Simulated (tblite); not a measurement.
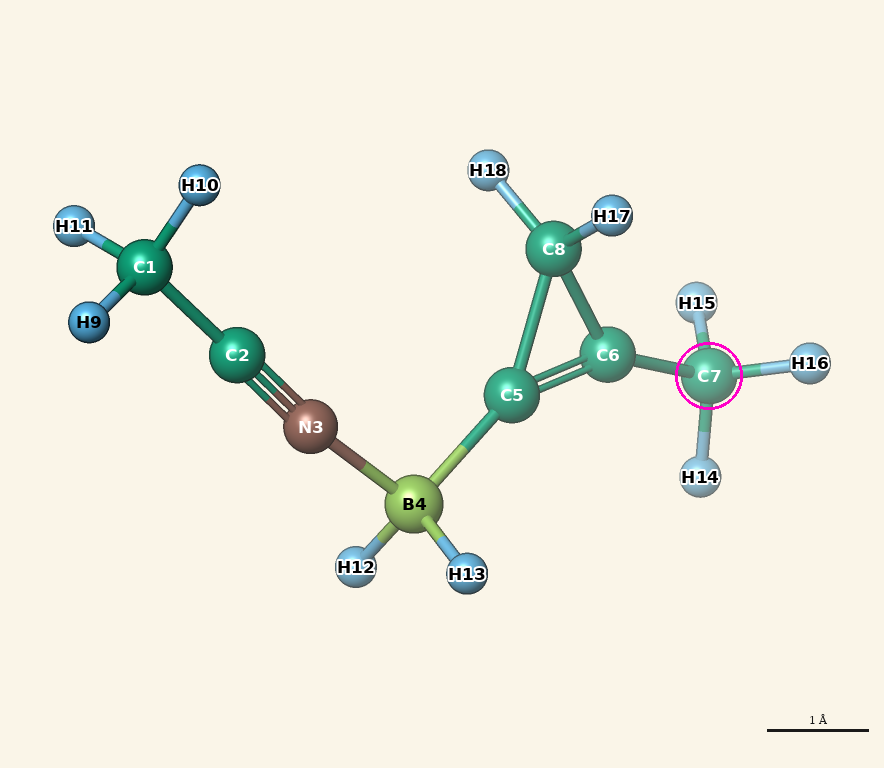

Orthographic view. Depth is shown by fading: the farther an atom, the more it takes the colour of the background. The geometry was computed by an optimisation with GFN2-xTB. A GFN2-xTB frequency run at this geometry shows a minimum.

> Which atoms are bonded to the circled atom?

The circled atom is C7; it is bonded to C6, H14, H15, H16.

> Of C1 and H11, which is nearer the viewer?

C1; the bond to H11 points away from the viewer, so it looks shorter than its 1.09 Å.

> What is the shortest path along bonds from the circled atom to H10?

C7–C6–C5–B4–N3–C2–C1–H10, 7 bonds; through space the two are 7.25 Å apart.

Time and hardware: the GFN2-xTB harmonic vibrations run behind this (18 atoms in its input) took 0.9 s (wall time) on one thread of Arm Neoverse N1, with a peak memory of 0.18 GiB. The host was shared with other jobs, which can slow a run.
